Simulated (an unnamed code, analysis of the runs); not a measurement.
# Scatterers in a linear Pt chain, part 5 of 6

Wanted: T(E), conductance and thermopower of the chain with each of a few defects.

unnamed code; DFT PBE, plane waves, PAW; relaxation of a chain's period (the session's first sound run).

So far, transmission at the energy nearest the Fermi level, one spin: step 5 (transmission between the leads, 15 atoms, defect HH set into the chain) 1.01; step 8 (transmission between the leads, 17 atoms, defect CCCC set into the chain) 1.96.

## Step 10: Relaxation of the scattering region, 13 atoms, defect one Pt replaced by Se

This step: DFT PBE, plane waves, PAW; relaxation of a junction in a chain, ends held (unnamed code).

System of this step: linear Pt chain, one Pt replaced by Se. The cell holds 13 atoms: 12 Pt and 1 Se. Cell: a = 7.500 Å, b = 7.500 Å, c = 30.282 Å, α = 90.0°, β = 90.0°, γ = 90.0°. Regions: held atoms, 7 atoms (7 Pt); free atoms, 6 atoms (5 Pt and 1 Se). Vacuum lies along a and b. The structure's axis is c.

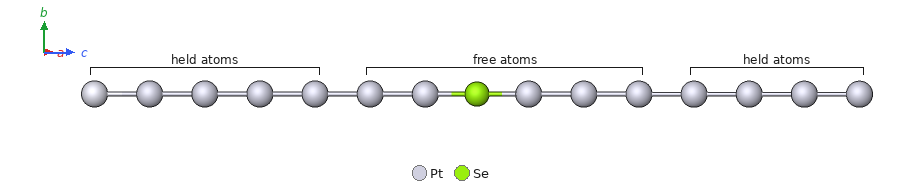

The cell of this step (platinum light grey, selenium green). Some periodic images of atoms are drawn too.

6 atoms at the defect are free to relax, while 7 stay where the perfect chain has them, so that the ends still repeat as a lead.

File input.yaml:

```yaml
crystal:
  lattice:
    - [7.5, 0.0, 0.0]
    - [0.0, 7.5, 0.0]
    - [0.0, 0.0, 30.2817104026]
  atoms:
    - { symbol: Pt, position: [0.5, 0.5, 0.0] }
    - { symbol: Pt, position: [0.5, 0.5, 0.077654669] }
    - { symbol: Pt, position: [0.5, 0.5, 0.155309337] }
    - { symbol: Pt, position: [0.5, 0.5, 0.232964006] }
    - { symbol: Pt, position: [0.5, 0.5, 0.310618674] }
    - { symbol: Pt, position: [0.5, 0.5, 0.388273343] }
    - { symbol: Se, position: [0.5, 0.5, 0.461172666] }
    - { symbol: Pt, position: [0.5, 0.5, 0.534071989] }
    - { symbol: Pt, position: [0.5, 0.5, 0.611726657] }
    - { symbol: Pt, position: [0.5, 0.5, 0.689381326] }
    - { symbol: Pt, position: [0.5, 0.5, 0.767035994] }
    - { symbol: Pt, position: [0.5, 0.5, 0.844690663] }
    - { symbol: Pt, position: [0.5, 0.5, 0.922345331] }
kpoints:
  mp_grid: { grid: [1, 1, 2] }
scf:
  occupations: { method: fermi_dirac, width: 0.05 }
hamiltonian:
  xc: pbe
relax:
  constraints: [{ sites: [0, 1, 2, 3, 10, 11, 12] }]
  f_tol: 0.03
  max_steps: 40
```

Launch:

```console
$ dft run input.yaml --threads 4 --pin off --max-ram 8192MiB --backend cpu --events-out ev --progress --plain --runs-dir out
```

Numbers of over 12 decimals in the logs are rounded to 6 here.

Output:

```text
Warning: crystal.symmetry: narrowed to the stabiliser of the relax constraints — unitary ops 16 → 8; lowered at sites 3, 9 (the operations that carried what is held of a site onto what its image site leaves free; the constrained walk keeps no symmetry that its constraints do not admit)
[...]
Crystal: 13 atoms, lattice volume = 1703.346 Å³
Basis set: ecut = 420 eV, 33349 PW (Γ), exchange–correlation on 108×108×432 points (8 copies of the dense FFT grid, shifted against one another)
Bands: 140, of which v1, the nominal top of the filled ones, is band 116 counted from 1 (115 counted from 0)
Symmetry: 8 space group operations
k-points: 2
[...]
SCF iter   1: F=—  HF=-155714.660337 eV  |F-HF|=—  |Δ(HF+E_count)|=         —  Δρ=8.42e-3  dr2=5.07e0  ethr=1.77e-3  ⟨swp⟩=6.5  Hψ=1060  notcnv=0  defer=2
[...]
SCF iter   8: F=-155714.490579 eV  HF=-155714.490582 eV  |F-HF|=3.27e-6  |Δ(HF+E_count)|=   3.94e-6  Δρ=1.26e-5  dr2=4.86e-6  ethr=9.70e-9  ⟨swp⟩=4.0  Hψ=845  notcnv=0
SCF 1 converged in 8 iterations: F = -155714.490579 eV  dr2 = 4.86e-6
[...]
relax step   1: F+E_penalty+E_count = -155714.49057920 eV  Δ(F+E_penalty+E_count) = +0.000e0 eV  max|allowed force component| = 3.113e-1 eV/Å  Δτ_max = 0.0000 Å  (8 SCF iters, dr2 threshold 2.25e-5 eV, accepted)
[...]
SCF iter   7: F=-155714.506207 eV  HF=-155714.506208 eV  |F-HF|=9.33e-7  |Δ(HF+E_count)|=   1.29e-7  Δρ=5.58e-6  dr2=9.54e-7  ethr=2.61e-9  ⟨swp⟩=4.0  Hψ=736  notcnv=0
SCF 2 converged in 7 iterations: F = -155714.506207 eV  dr2 = 9.54e-7
[...]
relax step   2: F+E_penalty+E_count = -155714.50620733 eV  Δ(F+E_penalty+E_count) = -1.563e-2 eV  max|allowed force component| = 1.727e-1 eV/Å  Δτ_max = 0.0504 Å  (7 SCF iters, dr2 threshold 6.06e-6 eV, accepted)
SCF iter   1: F=—  HF=-155714.509849 eV  |F-HF|=—  |Δ(HF+E_count)|=         —  Δρ=7.09e-4  dr2=8.84e-3  ethr=2.94e-5  ⟨swp⟩=3.0  Hψ=498  notcnv=0  defer=16
[...]
SCF iter   6: F=-155714.507743 eV  HF=-155714.507744 eV  |F-HF|=5.26e-7  |Δ(HF+E_count)|=   3.20e-7  Δρ=3.97e-6  dr2=5.26e-7  ethr=8.03e-10  ⟨swp⟩=4.0  Hψ=805  notcnv=0
SCF 3 converged in 6 iterations: F = -155714.507743 eV  dr2 = 5.26e-7
relax step   3: F+E_penalty+E_count = -155714.50774308 eV  Δ(F+E_penalty+E_count) = -1.536e-3 eV  max|allowed force component| = 1.845e-2 eV/Å  Δτ_max = 0.0108 Å  (6 SCF iters, dr2 threshold 1.86e-6 eV, accepted)
[...]
SCF iter   3: F=-155714.507743 eV  HF=-155714.507744 eV  |F-HF|=7.81e-8  |Δ(HF+E_count)|=   2.82e-8  Δρ=1.69e-6  dr2=9.57e-8  ethr=4.31e-11  ⟨swp⟩=4.0  Hψ=880  notcnv=0
SCF 4 converged in 3 iterations: F = -155714.507743 eV  dr2 = 9.57e-8
relax step   4: F+E_penalty+E_count = -155714.50774345 eV  Δ(F+E_penalty+E_count) = -3.676e-7 eV  max|allowed force component| = 1.832e-2 eV/Å  Δτ_max = 0.0000 Å  (3 SCF iters, accepted)
SCF converged after 3 iterations
Free energy (F): -155714.507743 eV
[...]
Internal energy: -155714.343688 eV  (E = F + TS)
E sigma→0 (E₀):  -155714.425716 eV
Entropy (-TS):   -0.164056 eV (-12.620 meV/atom)
Fermi energy:    -2.858376 eV
[...]
--- Forces (eV/Å), atoms counted from 1 ---
  atom   1  Pt    -0.00000000     0.00000000     0.09830504
  atom   2  Pt     0.00000000     0.00000000     0.08720586
  atom   3  Pt     0.00000000     0.00000000     0.00530375
  atom   4  Pt     0.00000000     0.00000000    -0.41763960
  atom   5  Pt    -0.00000000     0.00000000     0.00624892
  atom   6  Pt    -0.00000000     0.00000000    -0.01819293
  atom   7  Se     0.00000000     0.00000000     0.00201615
  atom   8  Pt     0.00000000     0.00000000     0.01832232
  atom   9  Pt     0.00000000     0.00000000    -0.00685469
  atom  10  Pt     0.00000000     0.00000000    -0.01194790
  atom  11  Pt    -0.00000000     0.00000000     0.40730385
  atom  12  Pt     0.00000000     0.00000000    -0.10568662
  atom  13  Pt     0.00000000     0.00000000    -0.06439215
  max |Σ_I F_I| component: 8.00e-6 eV/Å
--- Relaxed structure (4 steps of the walk, 4 accepted, 0 SCFs on fresh bases) ---
  F+E_penalty+E_count = -155714.50774345 eV   max|allowed force component| = 1.832e-2 eV/Å
  atoms:
    - { symbol: Pt, position: [0.5, 0.5, 2.692307418672435e-10] }
    - { symbol: Pt, position: [0.5, 0.5, 0.077655] }
    - { symbol: Pt, position: [0.5, 0.5, 0.155309] }
    - { symbol: Pt, position: [0.5, 0.5, 0.232964] }
    - { symbol: Pt, position: [0.5, 0.5, 0.310224] }
    - { symbol: Pt, position: [0.5, 0.5, 0.387952] }
    - { symbol: Se, position: [0.5, 0.5, 0.461581] }
    - { symbol: Pt, position: [0.5, 0.5, 0.535240] }
    - { symbol: Pt, position: [0.5, 0.5, 0.613033] }
    - { symbol: Pt, position: [0.5, 0.5, 0.690286] }
    - { symbol: Pt, position: [0.5, 0.5, 0.767036] }
    - { symbol: Pt, position: [0.5, 0.5, 0.844691] }
    - { symbol: Pt, position: [0.5, 0.5, 0.922345] }
```

It took 9.7 s on 4 threads of AMD EPYC 9R45, shared host; peak memory 2.4 GiB; 36 s of CPU time.

Step by step:

```csv
step,energy less that of the first step (eV),largest force component (eV/Å)
1,0.0000,0.3113
2,-0.0156,0.1727
3,-0.0172,0.0185
4,-0.0172,0.0183
```

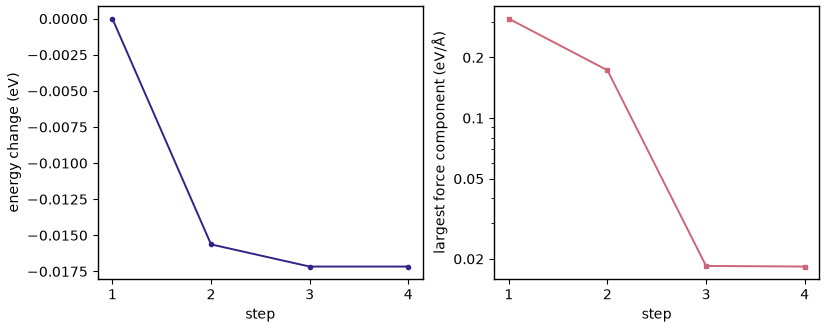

Energy and largest force along the relaxation.

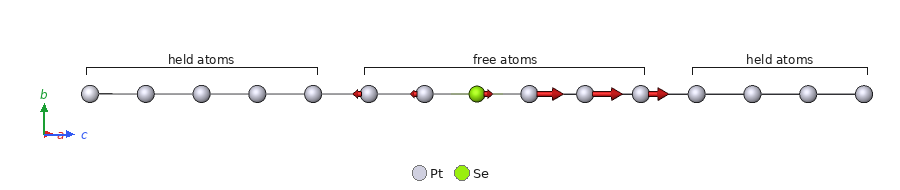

Displacements in the relaxation, exaggerated; the longest in the cell stands for 0.04 Å. Some periodic images of atoms are drawn too.

The atoms that moved most (Å):

```csv
atom,dx,dy,dz,length
Pt9,0.000,0.000,0.040,0.040
Pt8,0.000,0.000,0.035,0.035
Pt10,0.000,0.000,0.027,0.027
Se7,0.000,0.000,0.012,0.012
Pt5,0.000,0.000,-0.012,0.012
Pt6,0.000,0.000,-0.010,0.010
```

Final coordinates:

```cif
data_structure
_symmetry_space_group_name_H-M 'P 1'
_symmetry_Int_Tables_number 1
_cell_length_a 7.5000
_cell_length_b 7.5000
_cell_length_c 30.2817
_cell_angle_alpha 90.000
_cell_angle_beta 90.000
_cell_angle_gamma 90.000
_cell_volume 1703.35
loop_
_atom_site_label
_atom_site_type_symbol
_atom_site_fract_x
_atom_site_fract_y
_atom_site_fract_z
_atom_site_occupancy
Pt1 Pt 0.50000 0.50000 0.00000 1
Pt2 Pt 0.50000 0.50000 0.07765 1
Pt3 Pt 0.50000 0.50000 0.15531 1
Pt4 Pt 0.50000 0.50000 0.23296 1
Pt5 Pt 0.50000 0.50000 0.31022 1
Pt6 Pt 0.50000 0.50000 0.38795 1
Se7 Se 0.50000 0.50000 0.46158 1
Pt8 Pt 0.50000 0.50000 0.53524 1
Pt9 Pt 0.50000 0.50000 0.61303 1
Pt10 Pt 0.50000 0.50000 0.69029 1
Pt11 Pt 0.50000 0.50000 0.76704 1
Pt12 Pt 0.50000 0.50000 0.84469 1
Pt13 Pt 0.50000 0.50000 0.92235 1
```

This step gave:

```yaml
energy_at_zero_smearing: -155714.4257 eV
```

The largest force component on a free atom ends at 0.018 eV/Å, under the limit of 0.03. Se ends nearest to Pt at 2.23 Å and Pt at 2.23 Å.

## Step 11: The open system, 13 atoms, defect one Pt replaced by Se

This step: DFT PBE, plane waves, PAW; transmission of a junction in a chain (unnamed code).

The transmission is computed for this geometry in the same way.

File input.yaml:

```yaml
crystal:
  lattice:
    - [7.5, 0.0, 0.0]
    - [0.0, 7.5, 0.0]
    - [0.0, 0.0, 30.2817104026]
  atoms:
    - { symbol: Pt, position: [0.5, 0.5, 3.0e-10] }
    - { symbol: Pt, position: [0.5, 0.5, 0.0776546688] }
    - { symbol: Pt, position: [0.5, 0.5, 0.1553093373] }
    - { symbol: Pt, position: [0.5, 0.5, 0.2329640058] }
    - { symbol: Pt, position: [0.5, 0.5, 0.3102242793] }
    - { symbol: Pt, position: [0.5, 0.5, 0.3879520929] }
    - { symbol: Se, position: [0.5, 0.5, 0.4615808874] }
    - { symbol: Pt, position: [0.5, 0.5, 0.5352398628] }
    - { symbol: Pt, position: [0.5, 0.5, 0.613033144] }
    - { symbol: Pt, position: [0.5, 0.5, 0.6902857525] }
    - { symbol: Pt, position: [0.5, 0.5, 0.7670359943] }
    - { symbol: Pt, position: [0.5, 0.5, 0.8446906628] }
    - { symbol: Pt, position: [0.5, 0.5, 0.9223453313] }
kpoints:
  mp_grid: { grid: [1, 1, 4] }
scf:
  occupations: { method: fermi_dirac, width: 0.05 }
hamiltonian:
  xc: pbe
output:
  transmission:
    e_range: [-2, 2]
    de: 0.035
    kmesh: [1, 1]
    reduced_basis: true
    leads: [[12, 0]]
  dos: { projected: true, e_range: [-4, 3] }
  write_potential: true
  write_density: true
  volumetric_format: npy
```

Output:

```text
[...]
Crystal: 13 atoms, lattice volume = 1703.346 Å³
Basis set: ecut = 420 eV, 33349 PW (Γ)
Bands: 140, of which v1, the nominal top of the filled ones, is band 116 counted from 1 (115 counted from 0)
Symmetry: 8 space group operations
[...]
k-points: 3 of 4 (time reversal used)
[...]
SCF iter   1: F=—  HF=-155714.616542 eV  |F-HF|=—  |Δ(HF+E_count)|=         —  Δρ=7.56e-3  dr2=4.49e0  ethr=1.77e-3  ⟨swp⟩=6.3  Hψ=1593  notcnv=0  defer=5
[...]
SCF iter  10: F=-155714.503053 eV  HF=-155714.503054 eV  |F-HF|=4.32e-8  |Δ(HF+E_count)|=   1.54e-7  Δρ=9.92e-7  dr2=3.50e-8  ethr=4.31e-11  ⟨swp⟩=12.0  Hψ=1268  notcnv=0
SCF 1 converged in 10 iterations: F = -155714.503053 eV  dr2 = 3.50e-8
[...]
transmission: 38 of 228 steps passed
transmission: 76 of 228 steps passed
[...]
transmission: 228 of 228 steps passed
[...]
SCF converged after 10 iterations
Free energy (F): -155714.503053 eV
[...]
Internal energy: -155714.356751 eV  (E = F + TS)
E sigma→0 (E₀):  -155714.429902 eV
Entropy (-TS):   -0.146303 eV (-11.254 meV/atom)
Fermi energy:    -2.819769 eV
[...]
--- Band table (eV) ---
  k-point 0: bands = [... 112 lower, -3.0125, -3.0125, -2.9769, -2.9652, -2.9652, -2.8765, -2.6997, -2.5293, ... 20 higher]
  k-point 1: bands = [... 112 lower, -3.2872, -3.2761, -2.9562, -2.8065, -2.7028, -2.7028, -2.6620, -2.5304, ... 20 higher]
  k-point 2: bands = [... 112 lower, -3.3050, -3.2683, -2.9611, -2.7527, -2.5351, -2.5308, -2.4743, -2.4743, ... 20 higher]
--- Transmission ---
  basis      : 497 plane waves across, 38 finite elements along
  points     : 1, standing for a mesh of 1 x 1
[...]
filled         : 33.9 meV under the level at which it is neutral
    channels       : 4.000000e0 a spin
[...]
junction   : crystal 0 to crystal 0, 0.48 to 28.41 Å
    transmission   : 2.694248e0 a spin
[...]
conductance    : 3.7150e14 S/m² at 300 K (3.7154e14 on every other energy)
[...]
resistance     : 8.7683e-4 Ω µm² beyond half of each lead's own
```

The job ended after 20 s (4 threads; peak memory 2.9 GiB; 73 s of CPU time).

Numbers from this step:

* energy at zero smearing: -155714.4299 eV
* transmission at the energy nearest the Fermi level, one spin: 2.694
* step of the lead's Hamiltonian: 40.9 meV
* conductance of the junction: 2.697 G₀

Table of transmission, one spin by energy, zero at the Fermi level:

```csv
energy (eV),"transmission, one spin"
-2.0000,2.78
-1.7550,2.78
-1.5100,2.79
-1.2650,2.74
-0.9850,2.66
-0.7400,2.67
-0.4950,2.71
-0.2500,2.70
-0.0050,2.69
0.2400,2.70
0.4850,2.40
0.7650,1.95
1.0100,0.542
1.2550,0.534
1.5000,0.526
1.7450,0.519
```

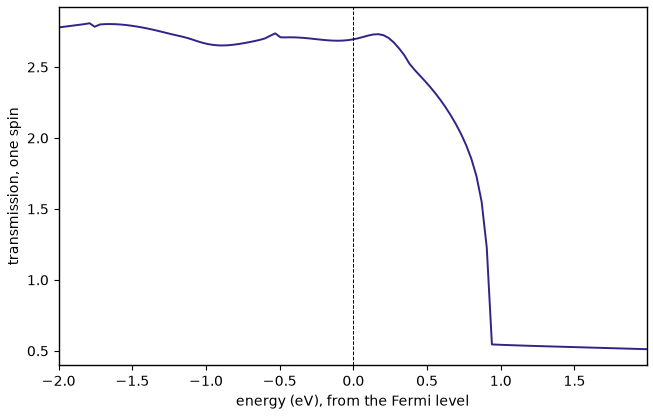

Transmission, one spin against energy.

Table of open channels of the lead, one spin by energy, zero at the Fermi level:

```csv
energy (eV),"open channels of the lead, one spin"
-2.000,3
-1.510,6
-0.985,6
-0.495,6
-0.005,4
0.485,3
1.010,1
1.500,1
```

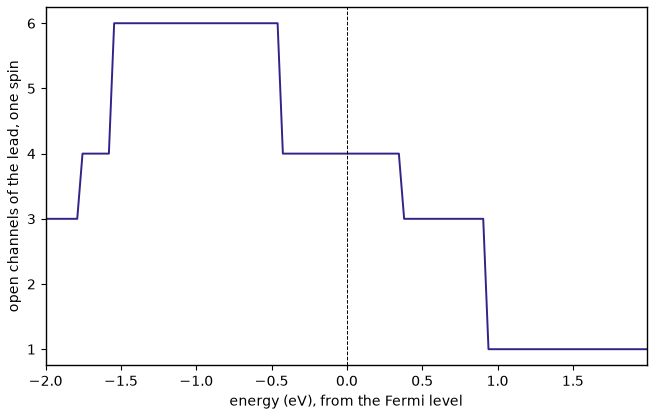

Open channels of the lead, one spin against energy.

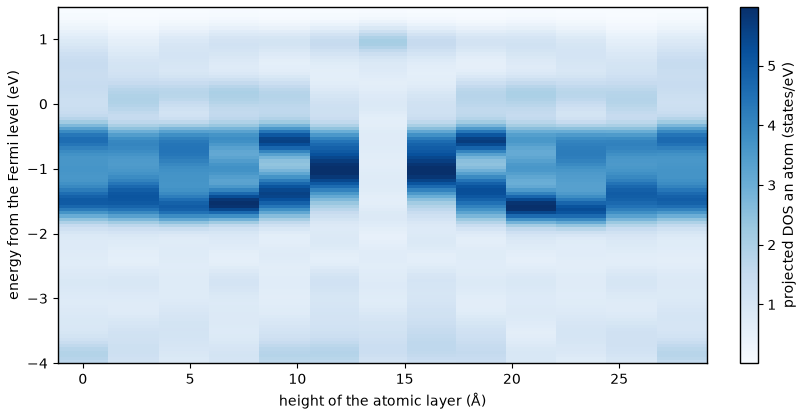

Projected DOS an atom over height of the atomic layer and energy from the Fermi level. Layers: Pt Pt Pt Pt Pt Pt Se Pt Pt Pt Pt Pt Pt (hydrogen named only where alone); broadened by a Gaussian of 0.15 eV, since few k-points sample the long cell.

The conductance is 2.70 G₀, with 4 channels a spin open in the lead. The lead's Hamiltonian steps by 40.9 meV, which the program calls too much for a lead.

## Step 12: Conductance and thermopower from T(E), 13 atoms

This step: Landauer integrals over the computed T(E), interpolated linearly between its energies (analysis of the runs above).

This step gave:

```
conductance at 300 K, interpolated from T(E) : 2.697 G₀
thermopower at 300 K                         : -0.4800 μV/K
Lorenz number over L0                        : 1.001
```

T(E) held rigid; rough near sharp steps of T(E). Conductance at 300 K against shift of the leads' level:

```csv
shift of the leads' level (eV),conductance at 300 K (G₀)
-1.6,2.80
-1.4,2.77
-1.2,2.72
-1.0,2.67
-0.8,2.66
-0.6,2.70
-0.4,2.71
-0.2,2.69
0.0,2.70
0.2,2.71
0.4,2.50
0.6,2.25
0.8,1.82
1.0,0.582
1.2,0.535
1.4,0.529
1.6,0.523
```

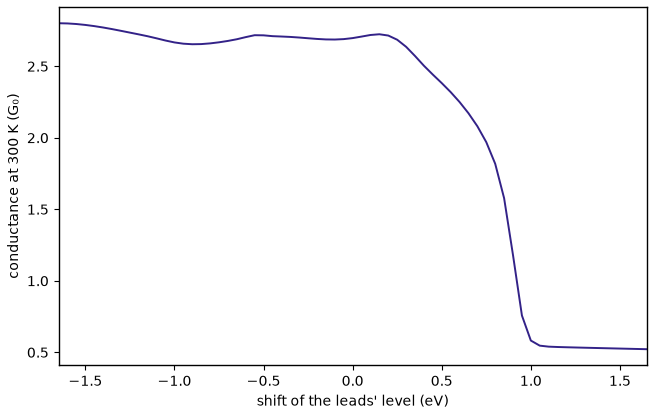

Conductance at 300 K against shift of the leads' level.

T(E) held rigid; rough near sharp steps of T(E). Table of thermopower at 300 K by shift of the leads' level:

```csv
shift of the leads' level (eV),thermopower at 300 K (μV/K)
-1.6,0.146
-1.4,0.553
-1.2,0.682
-1.0,0.605
-0.8,-0.344
-0.6,-0.786
-0.4,0.141
-0.2,0.223
0.0,-0.480
0.2,1.03
0.4,3.80
0.6,4.82
0.8,15.6
1.0,24.5
1.2,0.469
1.4,0.415
1.6,0.412
```

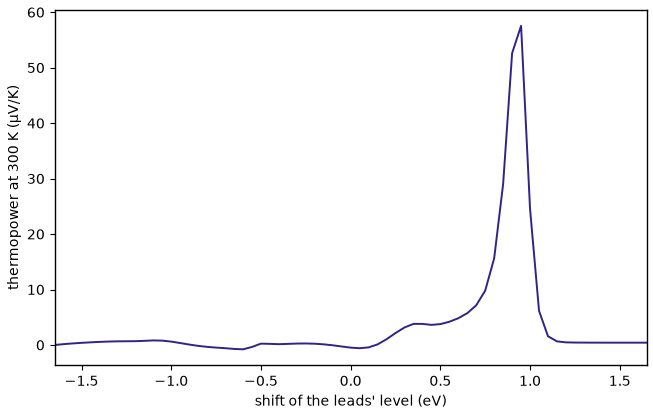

Thermopower at 300 K, plotted against shift of the leads' level.

The two levels move by half the bias each and T(E) is held rigid. Table of current from the zero-bias T(E) by bias:

```csv
bias (V),current from the zero-bias T(E) (μA)
0.000,0
0.100,20.9
0.200,41.8
0.300,62.8
0.400,83.7
0.500,105
0.600,125
0.700,146
0.800,166
0.900,186
1.000,206
1.100,226
1.200,245
1.300,264
1.400,283
1.500,301
1.600,319
1.700,336
1.800,351
1.900,365
2.000,378
```

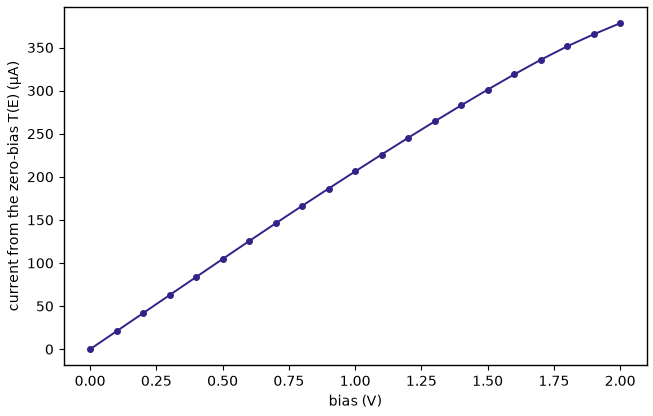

Current from the zero-bias T(E), plotted against bias.

The thermopower is -0.480 μV/K. The Lorenz ratio is 1.00, where the Wiedemann-Franz law gives 1. Moving the level by up to 0.1 eV either way gives -0.59 to -0.058 μV/K.

[end of part 5 of 6]

[Logs are printed without paths, hosts, clocks, repeated set-up lines and the standing remarks that a program may print on its own settings, such as how far it seeks lower states.]

[Hosts, paths, dates, database ids (printed as entryN), source tags and the programs' standing remarks are cut or masked in the printed files.]
